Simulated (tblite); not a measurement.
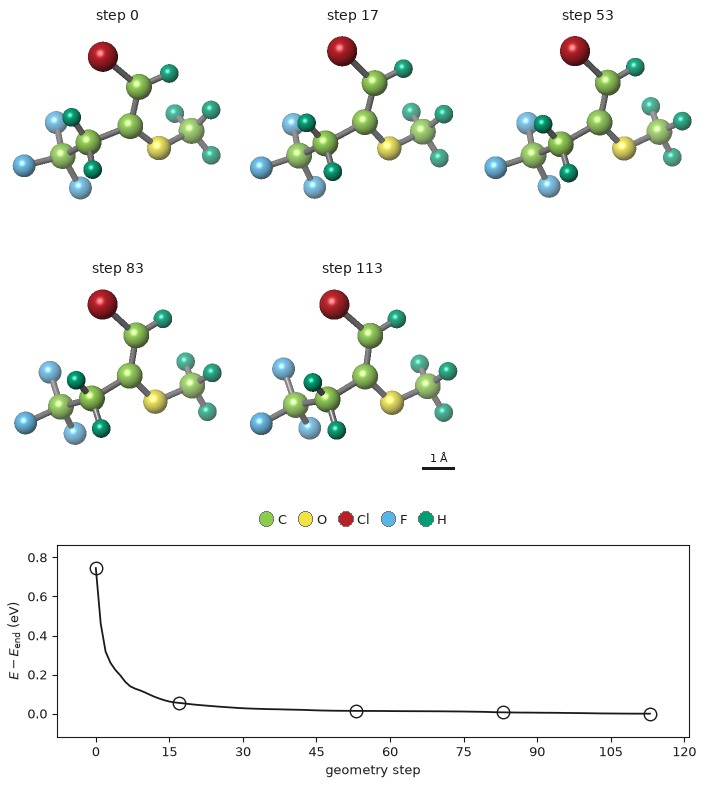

Frames of a relaxation of C$_{5}$H$_{6}$ClF$_{3}$O, marked on the history of the run. Style: ball-and-stick. Shown from a free direction.

Theory: tblite, GFN2-xTB geometry optimisation, gas phase. 

What happens along the run?

Answer. The energy falls by 0.746 eV in 113 geometry steps. The largest moves after the best rigid fit, 0.54 Å, are those of F and H atoms. By element the largest moves are H 0.54 Å, F 0.53 Å, Cl 0.44 Å, C 0.35 Å, O 0.09 Å. Near-neighbour distances that change, for instance: C–F 1.390 → 1.339 Å, C–H 1.136 → 1.091 Å, C–O 1.436 → 1.410 Å, C–H 1.100 → 1.076 Å. Bond angles that change, for instance: O–C–C 124.1° → 111.0°, C–O–C 125.6° → 118.7°, F–C–F 113.3° → 106.5°. Groups turn about C–C by about 25°, C–O by about 20°. From step 0 to 17: an H atom moves most (0.25 Å), energy −0.691 eV. From step 17 to 53: an H atom moves most (0.30 Å), energy −0.041 eV. From step 53 to 83: an F atom moves most (0.35 Å), energy −0.007 eV. From step 83 to 113: an F atom moves most (0.20 Å), energy −0.007 eV.

```json
{"step": "0", "E − E(0), eV": "0.0000"}
{"step": "1", "E − E(0), eV": "-0.2852"}
{"step": "2", "E − E(0), eV": "-0.4284"}
{"step": "3", "E − E(0), eV": "-0.4859"}
{"step": "4", "E − E(0), eV": "-0.5219"}
{"step": "5", "E − E(0), eV": "-0.5498"}
{"step": "6", "E − E(0), eV": "-0.5824"}
{"step": "7", "E − E(0), eV": "-0.6052"}
{"step": "8", "E − E(0), eV": "-0.6174"}
{"step": "9", "E − E(0), eV": "-0.6261"}
{"step": "10", "E − E(0), eV": "-0.6367"}
{"step": "15", "E − E(0), eV": "-0.6836"}
{"step": "21", "E − E(0), eV": "-0.7013"}
{"step": "26", "E − E(0), eV": "-0.7113"}
{"step": "32", "E − E(0), eV": "-0.7198"}
{"step": "37", "E − E(0), eV": "-0.7231"}
{"step": "43", "E − E(0), eV": "-0.7268"}
{"step": "48", "E − E(0), eV": "-0.7303"}
{"step": "53", "E − E(0), eV": "-0.7313"}
{"step": "59", "E − E(0), eV": "-0.7320"}
{"step": "64", "E − E(0), eV": "-0.7328"}
{"step": "70", "E − E(0), eV": "-0.7335"}
{"step": "75", "E − E(0), eV": "-0.7346"}
{"step": "80", "E − E(0), eV": "-0.7369"}
{"step": "86", "E − E(0), eV": "-0.7398"}
{"step": "91", "E − E(0), eV": "-0.7408"}
{"step": "97", "E − E(0), eV": "-0.7422"}
{"step": "102", "E − E(0), eV": "-0.7440"}
{"step": "108", "E − E(0), eV": "-0.7453"}
{"step": "113", "E − E(0), eV": "-0.7456"}
```

Time and hardware: the GFN2-xTB geometry optimisation behind this (16 atoms in its input) took 1.5 s on one thread of Arm Neoverse N1, with a peak memory of 0.18 GiB. The host was shared, so the time is rough.
